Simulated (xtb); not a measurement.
**Frequency calculation of SiNH$_{2}$OF$_{2}$**

- system: SiNH$_{2}$OF$_{2}$, multiplicity 2, SMILES N[Si]([O])(F)F
- method: GFN2-xTB (xtb 6.7.1)

The geometry was optimised with GFN2-xTB.

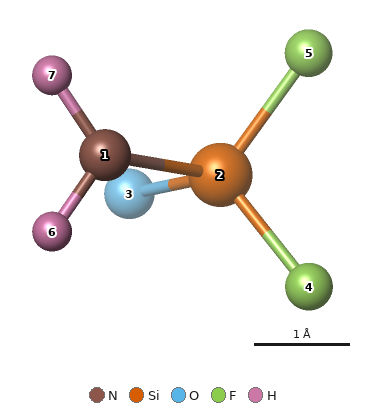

**Figure 1.** The input geometry (ball-and-stick view, seen at a tilt; atoms are numbered from 1 in the order of the input). Bond lengths as drawn: F–Si 1.59 Å, H–N 1.01 Å, N–Si 1.77 Å and O–Si 1.55 Å.

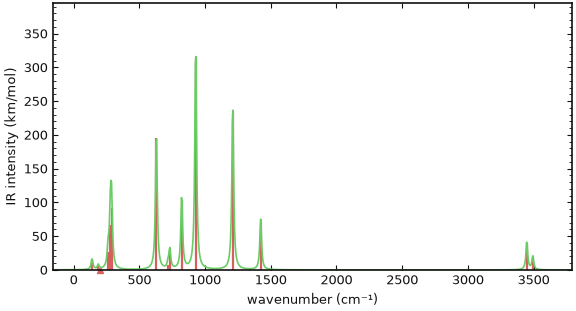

**Figure 2.** Harmonic infrared spectrum, unscaled: sticks (degenerate modes added up, dark ones marked on the axis) with a Lorentzian envelope of 16 cm⁻¹ full width, scaled to the tallest stick. 15 modes from 140 to 3494 cm⁻¹, none imaginary. The strongest line is at 929 cm⁻¹ (316 km/mol). All modes, in cm⁻¹ (km/mol): 140 (15.0), 187 (6.5), 203 (0.0), 262 (26), 279 (66), 288 (92), 629 (195), 718 (7.7), 732 (27), 822 (103), 929 (316), 1211 (232), 1423 (71), 3448 (40), 3494 (19.1).

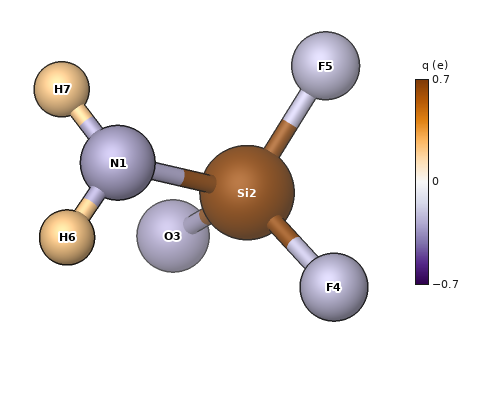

**Figure 3.** Mulliken charges, as the colour of each atom (ball-and-stick view, seen at a tilt; atoms are numbered from 1 in the order of the input). By element: N −0.28, Si +0.67, O −0.33, F −0.24 and H +0.21 e.

These pictures come from the run below.

## Input (mol.xyz)
```
7

N     -0.31272600     0.59996500     0.75763100
Si     0.30323100    -0.48956700    -0.49264600
O     -0.58810800    -0.01591100    -1.66257500
F      0.15222400    -1.94431100     0.12042400
F      1.87145400    -0.25396200    -0.50514400
H     -1.25838500     0.45290600     1.07685600
H     -0.10658900     1.58268100     0.65965300
```

## File .CHRG
```
0
```

## File .UHF
```
1
```

## File input.inp
```
$symmetry
   desy=0.0001
$end
```

Command:
```bash
xtb mol.xyz -I input.inp --hess -P 1 | tee run.log
```

## Output
```
* xtb version 6.7.1
   ID    Z sym.   atoms
    1    7 N      1
    2   14 Si     2
    3    8 O      3
    4    9 F      4, 5
    5    1 H      6, 7

           -------------------------------------------------
          |                Calculation Setup                |
           -------------------------------------------------

          program call               : xtb mol.xyz -I input.inp --hess -P 1
          coordinate file            : mol.xyz
          omp threads                :                     1

           -------------------------------------------------
          |                 G F N 2 - x T B                 |
           -------------------------------------------------

      * Hamiltonian:
        H0-scaling (s, p, d)           1.850000    2.230000    2.230000
        zeta-weighting                 0.500000
      * Dispersion:
        s8                             2.700000
        a1                             0.520000
        a2                             5.000000
        s9                             5.000000
      * Repulsion:
        kExp                           1.500000    1.000000
        rExp                           1.000000
      * Coulomb:
        alpha                          2.000000
        third order                    shell-resolved
        anisotropic                    true
        a3                             3.000000
        a5                             4.000000
        cn-shift                       1.200000
        cn-exp                         4.000000
        max-rad                        5.000000

          ...................................................
          :                      SETUP                      :
          :.................................................:
          :  # basis functions                  28          :
          :  # atomic orbitals                  27          :
          :  # shells                           13          :
          :  # electrons                        31          :
          :  max. iterations                   250          :
          :  Hamiltonian                  GFN2-xTB          :
          :  restarted?                      false          :
          :  GBSA solvation                  false          :
          :  PC potential                    false          :
          :  electronic temp.          300.0000000     K    :
          :  accuracy                    1.0000000          :
          :  -> integral cutoff          0.2500000E+02      :
          :  -> integral neglect         0.1000000E-07      :
          :  -> SCF convergence          0.1000000E-05 Eh   :
          :  -> wf. convergence          0.1000000E-03 e    :
          :  Broyden damping             0.4000000          :
          :  net charge                          0          :
          :  unpaired electrons                  1          :
          ...................................................

 iter      E             dE          RMSdq      gap      omega  full diag
   1    -19.2236081 -0.192236E+02  0.863E+00    7.72       0.0  T
   2    -19.2773755 -0.537674E-01  0.705E+00    8.16       1.0  T
   3    -19.3790301 -0.101655E+00  0.385E+00    8.70       1.0  T
   4    -19.3523826  0.266475E-01  0.285E+00    8.54       1.0  T
   5    -19.3852036 -0.328211E-01  0.131E+00    8.66       1.0  T
   6    -19.3948786 -0.967492E-02  0.479E-01    8.72       1.0  T
   7    -19.3948671  0.114524E-04  0.379E-01    8.72       1.0  T
   8    -19.3955739 -0.706846E-03  0.107E-01    8.76       1.0  T
   9    -19.3956383 -0.643940E-04  0.458E-02    8.75       1.0  T
  10    -19.3956504 -0.120255E-04  0.101E-02    8.75       3.7  T
  11    -19.3956510 -0.589455E-06  0.109E-03    8.75      34.7  T
  12    -19.3956509  0.119160E-07  0.139E-03    8.75      27.1  T
  13    -19.3956510 -0.121042E-07  0.860E-05    8.75     439.5  T
  14    -19.3956510 -0.152021E-10  0.520E-05    8.75     726.4  T

   *** convergence criteria satisfied after 14 iterations ***

         #    Occupation            Energy/Eh            Energy/eV
      -------------------------------------------------------------
         1        2.0000           -0.9032252             -24.5780
       ...           ...                  ...                  ...
        10        2.0000           -0.5191419             -14.1266
        11        2.0000           -0.5188223             -14.1179
        12        2.0000           -0.5121943             -13.9375
        13        2.0000           -0.5044288             -13.7262
        14        2.0000           -0.4976540             -13.5419
        15        2.0000           -0.4869135             -13.2496
        16        1.0000           -0.4592677             -12.4973 (HOMO)
        17                         -0.1378485              -3.7510 (LUMO)
        18                         -0.0915314              -2.4907
        19                         -0.0442341              -1.2037
        20                         -0.0136675              -0.3719
        21                          0.0465619               1.2670
       ...                                ...                  ...
        27                          1.0469869              28.4900
      -------------------------------------------------------------
                  HL-Gap            0.3214192 Eh            8.7463 eV
             Fermi-level           -0.3858243 Eh          -10.4988 eV

 SCC (total)                   0 d,  0 h,  0 min,  0.005 sec
 SCC setup                      ...        0 min,  0.000 sec (  1.523%)
 Dispersion                     ...        0 min,  0.000 sec (  0.588%)
 classical contributions        ...        0 min,  0.000 sec (  0.240%)
 integral evaluation            ...        0 min,  0.001 sec ( 14.162%)
 iterations                     ...        0 min,  0.003 sec ( 52.196%)
 molecular gradient             ...        0 min,  0.002 sec ( 28.220%)
 printout                       ...        0 min,  0.000 sec (  2.867%)

         :::::::::::::::::::::::::::::::::::::::::::::::::::::
         ::                     SUMMARY                     ::
         :::::::::::::::::::::::::::::::::::::::::::::::::::::
         :: total energy             -19.291490892722 Eh    ::
         :: gradient norm              0.000047880308 Eh/a0 ::
         :: HOMO-LUMO gap              8.746260868108 eV    ::
         ::.................................................::
         :: SCC energy               -19.395650109625 Eh    ::
         :: -> isotropic ES            0.062873115550 Eh    ::
         :: -> anisotropic ES          0.002045248461 Eh    ::
         :: -> anisotropic XC         -0.002426327630 Eh    ::
         :: -> dispersion             -0.003498470456 Eh    ::
         :: repulsion energy           0.104159216903 Eh    ::
         :: add. restraining           0.000000000000 Eh    ::
         :: total charge               0.000000000006 e     ::
         :::::::::::::::::::::::::::::::::::::::::::::::::::::

           -------------------------------------------------
          |                Numerical Hessian                |
           -------------------------------------------------
step length          :   0.00500
SCC accuracy         :   0.30000
Hessian scale factor :   1.00000
frozen atoms in %    :   0.00000    0
RMS gradient         :   0.00005
estimated CPU  time      0.00 min

writing file <hessian>.

 projected vibrational frequencies (cm⁻¹)
eigval :       -0.00    -0.00    -0.00     0.00     0.00     0.00
eigval :      139.99   187.26   202.63   262.21   279.17   288.06
eigval :      629.41   718.36   731.65   822.31   928.63  1210.53
eigval :     1423.22  3448.27  3493.87
           -------------------------------------------------
          |                Property Printout                |
           -------------------------------------------------

    * Orbital Energies and Occupations

         #    Occupation            Energy/Eh            Energy/eV
      -------------------------------------------------------------
         1        2.0000           -0.9032257             -24.5780
       ...           ...                  ...                  ...
         4        2.0000           -0.6610067             -17.9869
         5        2.0000           -0.6163778             -16.7725
         6        2.0000           -0.5802017             -15.7881
         7        2.0000           -0.5488886             -14.9360
         8        2.0000           -0.5415578             -14.7365
         9        2.0000           -0.5412948             -14.7294
        10        2.0000           -0.5191422             -14.1266
        11        2.0000           -0.5188225             -14.1179
        12        2.0000           -0.5121945             -13.9375
        13        2.0000           -0.5044288             -13.7262
        14        2.0000           -0.4976540             -13.5419
        15        2.0000           -0.4869137             -13.2496
        16        1.0000           -0.4592674             -12.4973 (HOMO)
        17                         -0.1378491              -3.7511 (LUMO)
        18                         -0.0915320              -2.4907
        19                         -0.0442347              -1.2037
        20                         -0.0136674              -0.3719
        21                          0.0465613               1.2670
        22                          0.1212040               3.2981
        23                          0.1673264               4.5532
        24                          0.3310317               9.0078
        25                          0.7078669              19.2620
        26                          0.8727620              23.7491
        27                          1.0469863              28.4899
      -------------------------------------------------------------
                  HL-Gap            0.3214183 Eh            8.7462 eV
             Fermi-level           -0.3858244 Eh          -10.4988 eV

     #   Z          covCN         q      C6AA      α(0)
     1   7 N        2.539    -0.281    27.283     7.757
     2  14 Si       3.000     0.666   161.126    27.683
     3   8 O        0.771    -0.328    20.323     6.042
     4   9 F        0.705    -0.238    11.649     4.030
     5   9 F        0.705    -0.238    11.650     4.030
     6   1 H        0.861     0.210     1.057     1.611
     7   1 H        0.861     0.210     1.057     1.611

 Mol. C6AA /au·bohr⁶  :        929.545309
 Mol. C8AA /au·bohr⁸  :      33391.276101
 Mol. α(0) /au        :         52.763902

Wiberg/Mayer (AO) data.
largest (>0.10) Wiberg bond orders for each atom

 ---------------------------------------------------------------------------
     #   Z sym  total        # sym  WBO       # sym  WBO       # sym  WBO
 ---------------------------------------------------------------------------
     1   7 N    3.188 --     7 H    0.955     6 H    0.955     2 Si   0.812
                             3 O    0.394
     2  14 Si   4.560 --     3 O    1.584     4 F    1.084     5 F    1.084
                             1 N    0.812
     3   8 O    2.088 --     2 Si   1.584     1 N    0.394
     4   9 F    1.220 --     2 Si   1.084
     5   9 F    1.220 --     2 Si   1.084
     6   1 H    0.956 --     1 N    0.955
     7   1 H    0.956 --     1 N    0.955
 ---------------------------------------------------------------------------

Topologies differ in total number of bonds
Writing topology from bond orders to xtbtopo.mol

molecular dipole:
                 x           y           z       tot (Debye)
 q only:       -0.541       0.873       0.869
   full:       -0.600       1.010       1.078       4.052
molecular quadrupole (traceless):
                xx          xy          yy          xz          yz          zz
 q only:       -0.439      -0.109       1.146      -2.311       1.986      -0.707
  q+dip:       -0.262      -0.544       1.746      -3.004       2.406      -1.485
   full:       -0.773      -0.428       2.087      -4.131       3.611      -1.314

           -------------------------------------------------
          |               Frequency Printout                |
Molecule has no symmetry elements
It seems to be the C1 point group
           -------------------------------------------------
 projected vibrational frequencies (cm⁻¹)
eigval :       -0.00    -0.00    -0.00     0.00     0.00     0.00
eigval :      139.99   187.26   202.63   262.21   279.17   288.06
eigval :      629.41   718.36   731.65   822.31   928.63  1210.53
eigval :     1423.22  3448.27  3493.87
 reduced masses (amu)
   1: 15.83   2: 18.92   3: 19.54   4: 18.13   5: 19.98   6: 16.39   7:  7.87   8: 15.15
   9: 11.15  10: 19.46  11: 16.96  12: 20.28  13:  4.58  14: 16.39  15:  3.60  16: 19.94
  17: 22.80  18: 21.34  19:  2.36  20:  1.53  21:  2.14
 IR intensities (km·mol⁻¹)
   1:  3.68   2:  0.47   3:  0.33   4:  1.96   5:  0.46   6:  4.27   7: 15.00   8:  6.49
   9:  0.00  10: 26.22  11: 66.48  12: 92.40  13:194.64  14:  7.72  15: 27.31  16:103.39
  17:316.00  18:232.27  19: 70.83  20: 39.83  21: 19.09
 Raman intensities (Ä⁴*amu⁻¹)
   1:  0.00   2:  0.00   3:  0.00   4:  0.00   5:  0.00   6:  0.00   7:  0.00   8:  0.00
   9:  0.00  10:  0.00  11:  0.00  12:  0.00  13:  0.00  14:  0.00  15:  0.00  16:  0.00
  17:  0.00  18:  0.00  19:  0.00  20:  0.00  21:  0.00
 output can be read by thermo (or use thermo option).
 writing <g98.out> molden fake output.
 recommended (thermochemical) frequency scaling factor: 1.0
           -------------------------------------------------
          |             Thermodynamic Functions             |
           -------------------------------------------------

c1  symmetry found (for desy threshold:  0.10E-03) used in thermo

          ...................................................
          :                      SETUP                      :
          :.................................................:
          :  # frequencies                          15      :
          :  # imaginary freq.                       0      :
          :  linear?                             false      :
          :  only rotor calc.                    false      :
          :  symmetry                               c1      :
          :  rotational number                       1      :
          :  scaling factor                  1.0000000      :
          :  rotor cutoff                   50.0000000 cm⁻¹ :
          :  imag. cutoff                  -20.0000000 cm⁻¹ :
          :.................................................:

    mode    ω/cm⁻¹     T·S(HO)/kcal·mol⁻¹    T·S(FR)/kcal·mol⁻¹   T·S(vib)
   ------------------------------------------------------------------------
       1    139.99    -0.83600 ( 98.40%)    -0.75126 (  1.60%)    -0.83464
       2    187.26    -0.67227 ( 99.49%)    -0.66516 (  0.51%)    -0.67223
       3    202.63    -0.62882 ( 99.63%)    -0.64180 (  0.37%)    -0.62886
       4    262.21    -0.49106 ( 99.87%)    -0.56549 (  0.13%)    -0.49116
       5    279.17    -0.45878 ( 99.90%)    -0.54693 (  0.10%)    -0.45887
       6    288.06    -0.44284 ( 99.91%)    -0.53764 (  0.09%)    -0.44293
   ------------------------------------------------------------------------

   temp. (K)  partition function   enthalpy   heat capacity  entropy
                                   cal/mol     cal/K/mol   cal/K/mol   J/K/mol
 298.15  VIB   15.9                 2286.834     14.640     13.164
         ROT  0.106E+06              888.752      2.981     25.981
         INT  0.169E+07             3175.587     17.621     39.144
         TR   0.940E+27             1481.254      4.968     39.643
         TOT                        4656.8406    22.5888    78.7872   329.6456

       T/K    H(0)-H(T)+PV         H(T)/Eh          T*S/Eh         G(T)/Eh
   ------------------------------------------------------------------------
    298.15    0.742115E-02    0.410596E-01    0.374343E-01    0.362524E-02
   ------------------------------------------------------------------------

         :::::::::::::::::::::::::::::::::::::::::::::::::::::
         ::                  THERMODYNAMIC                  ::
         :::::::::::::::::::::::::::::::::::::::::::::::::::::
         :: total free energy         -19.287865649074 Eh   ::
         ::.................................................::
         :: total energy              -19.291490892728 Eh   ::
         :: zero point energy           0.033638434281 Eh   ::
         :: G(RRHO) w/o ZPVE           -0.030013190628 Eh   ::
         :: G(RRHO) contrib.            0.003625243654 Eh   ::
         :::::::::::::::::::::::::::::::::::::::::::::::::::::

           -------------------------------------------------
          | TOTAL ENERGY              -19.291490892728 Eh   |
          | TOTAL ENTHALPY            -19.250431310630 Eh   |
          | TOTAL FREE ENERGY         -19.287865649074 Eh   |
          | GRADIENT NORM               0.000047820074 Eh/α |
          | HOMO-LUMO GAP               8.746237841703 eV   |
           -------------------------------------------------

------------------------------------------------------------------------
------------------------------------------------------------------------
 total:
 *  cpu-time:     0 d,  0 h,  0 min,  0.160 sec
 * ratio c/w:     0.995 speedup
 SCF:
 *  cpu-time:     0 d,  0 h,  0 min,  0.005 sec
 * ratio c/w:     1.000 speedup
 analytical hessian:
 *  cpu-time:     0 d,  0 h,  0 min,  0.144 sec
 * ratio c/w:     0.995 speedup
```

## File vibspectrum
```
$vibrational spectrum
#  mode     symmetry     wave number   IR intensity    selection rules
#                         cm**(-1)      (km*mol⁻¹)        IR
     1                      -0.00         0.00000          -
     2                      -0.00         0.00000          -
     3                      -0.00         0.00000          -
     4                       0.00         0.00000          -
     5                       0.00         0.00000          -
     6                       0.00         0.00000          -
     7        a            139.99        14.99671         YES
     8        a            187.26         6.49051         YES
     9        a            202.63         0.00191         NO
    10        a            262.21        26.22148         YES
    11        a            279.17        66.48166         YES
    12        a            288.06        92.40339         YES
    13        a            629.41       194.63726         YES
    14        a            718.36         7.71552         YES
    15        a            731.65        27.31335         YES
    16        a            822.31       103.39191         YES
    17        a            928.63       316.00234         YES
    18        a           1210.53       232.27254         YES
    19        a           1423.22        70.83268         YES
    20        a           3448.27        39.83245         YES
    21        a           3493.87        19.09263         YES
$end
```

## Standard error
```
normal termination of xtb
```

## Results in brief

| quantity | value |
| --- | --- |
| outcome | converged |
| electrons treated | 31 |
| total energy | −19.291491 hartree |
| dispersion energy | −0.003498 hartree |
| basis functions | 28 |
| zero-point energy | 0.033638 hartree |
| dipole moment | 4.05 D |
| wavenumbers, lowest and highest | 140 and 3494 cm⁻¹ |
| hardware | 1 thread of Intel Xeon @ 2.70GHz, 189 GiB of memory available, shared host |
| peak memory | 0.072 GiB |

## Remarks

Settings chosen away from the usual ones: method = gfn2-xtb; task = frequencies; x = {"symmetry_threshold": 0.0001}; geo = {"prev": "A"}. The record of the run, not the program, notes: no spin polarisation: high-spin states lie too high.
